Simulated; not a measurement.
# Calculations on SiH3F3

### Relaxation

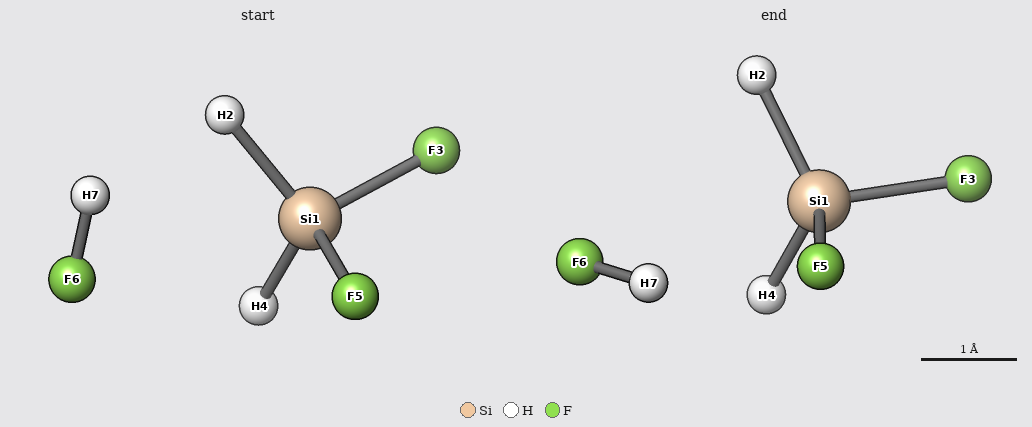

The structure of SiH$_{3}$F$_{3}$ before (left) and after (right) a relaxation, at one scale.

A ball-and-stick model, seen at a tilt.

The run was meant to prepare an end point of a later path (reaction) calculation, from a guessed geometry; whether the relaxed structure still is that end point isn't judged here.

Level of theory: RKS BLYP-D4/def2-SVP. Set-up: no spin polarisation; force threshold 0.03 eV/Å; at most 50 steps.

### Summarise the run.

The atom that moves furthest after the best rigid fit is H7 (1.08 Å). By element the largest moves are H 1.08 Å, F 0.63 Å, Si 0.22 Å. Among the contacts that change: Si1–F5 1.628 → 1.658 Å, F6–H7 0.931 → 0.946 Å, Si1–H2 1.474 → 1.484 Å, Si1–H4 1.479 → 1.484 Å. Bond angles that change, for instance: H4–Si1–F5 111.0° → 108.8°. The energy falls by 4.91 kcal/mol in 13 accepted moves (16 points after the start). The largest force component goes from 0.39 to 0.0078 eV/Å. The line search rejected the trial steps at points 2, 6, 11 of the run, counted from 0.

### Relaxation

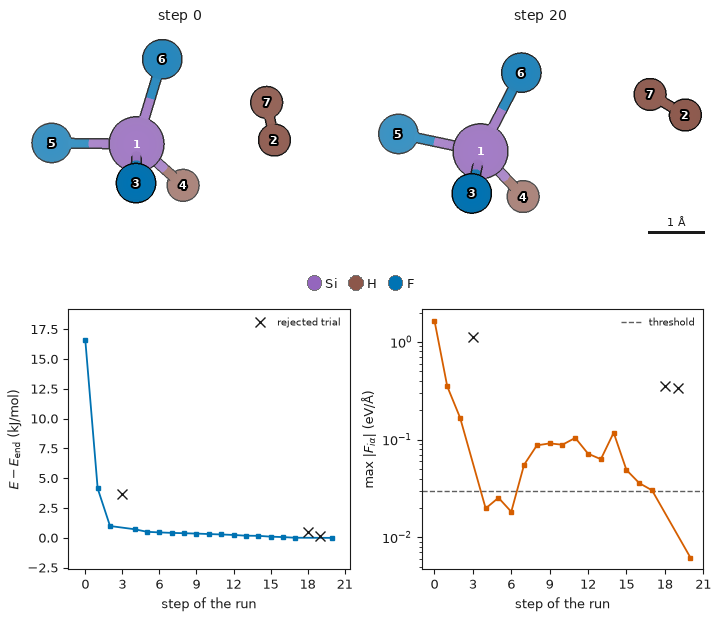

First and last geometry of a relaxation of SiH$_{3}$F$_{3}$, with the history of the run. A ball-and-stick model, seen at a tilt.

The run was meant to prepare an end point of a later path (reaction) calculation, from a guessed geometry; whether the relaxed structure still is that end point isn't judged here.

Computed with RKS BLYP-D4/def2-SVP. (no spin polarisation; force threshold 0.03 eV/Å; at most 50 steps)

Q: Read the history and describe the run.

A: It converged. The atom that moves furthest after the best rigid fit is H2 (1.04 Å). By element the largest moves are H 1.04 Å, F 0.49 Å, Si 0.33 Å. Some distances before and after: H2–H7 0.719 → 0.767 Å, Si1–F6 1.607 → 1.621 Å. The energy falls by 16.6 kJ/mol in 17 accepted moves (20 points after the start). The largest force component goes from 1.7 to 0.0062 eV/Å. The line search rejected the trial steps at points 3, 18, 19 of the run, counted from 0. The forces were under the threshold at step 4 (counted from 0), but the run went on from there. Cost: 15 s on 1 thread of AMD EPYC 9R45 96-Core Processor (Zen 5), with other jobs on the host, peak memory 0.14 GiB.

```tsv
step	E − E(0), kJ/mol	largest force component, eV/Å	note
0	0.00	1.6552	
1	-12.42	0.3506	
2	-15.57	0.1680	
3	-12.85	1.1323	rejected
4	-15.85	0.0198	
5	-16.06	0.0254	
6	-16.11	0.0183	
7	-16.15	0.0553	
8	-16.18	0.0874	
9	-16.21	0.0916	
10	-16.25	0.0887	
11	-16.28	0.1042	
12	-16.32	0.0718	
13	-16.39	0.0631	
14	-16.40	0.1179	
15	-16.47	0.0489	
16	-16.50	0.0359	
17	-16.56	0.0303	
18	-16.09	0.3515	rejected
19	-16.40	0.3370	rejected
20	-16.57	0.0062
```

### Path

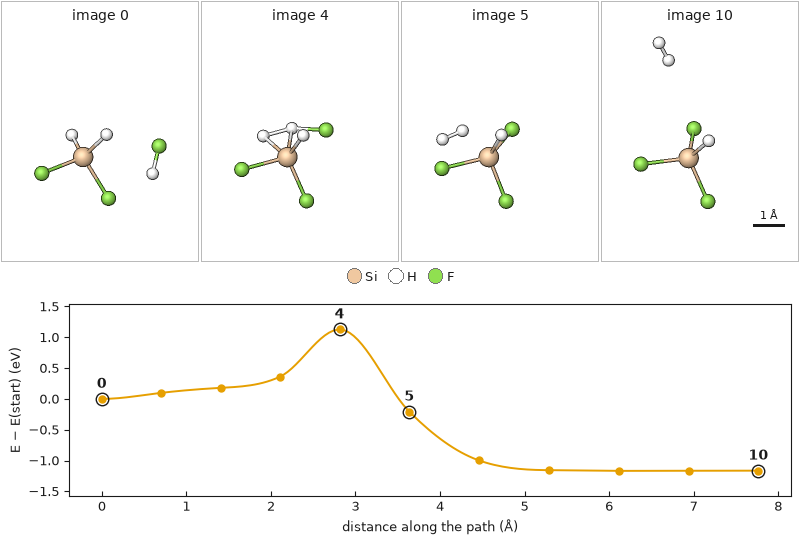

A search for the minimum-energy path of SiH₃F₃ by the nudged elastic band. Images are numbered from 0 (start) to 10 (end). The picture is a ball-and-stick view, seen at a tilt.

Level of theory: RKS BLYP-D4/def2-SVP. Run with 9 movable images; climbing image; force threshold 0.05 eV/Å; iteration limit 60; starting path through a guess of the saddle point.

What happens along the path, and what is the barrier?

Answer. The highest point, image 4, lies 1.13 eV above the start and 2.29 eV above the end; the end is at −1.16 eV relative to the start. Breaking: F–H (0.95 → 2.48 Å), H–Si (1.48 → 3.95 Å). Forming: H–H (2.96 → 0.77 Å), F–Si (2.84 → 1.62 Å). The band converged in 21 iterations, with a climbing image at the top. At the top, the vibrational analysis gives one imaginary mode (938i cm⁻¹), as a transition state must have.
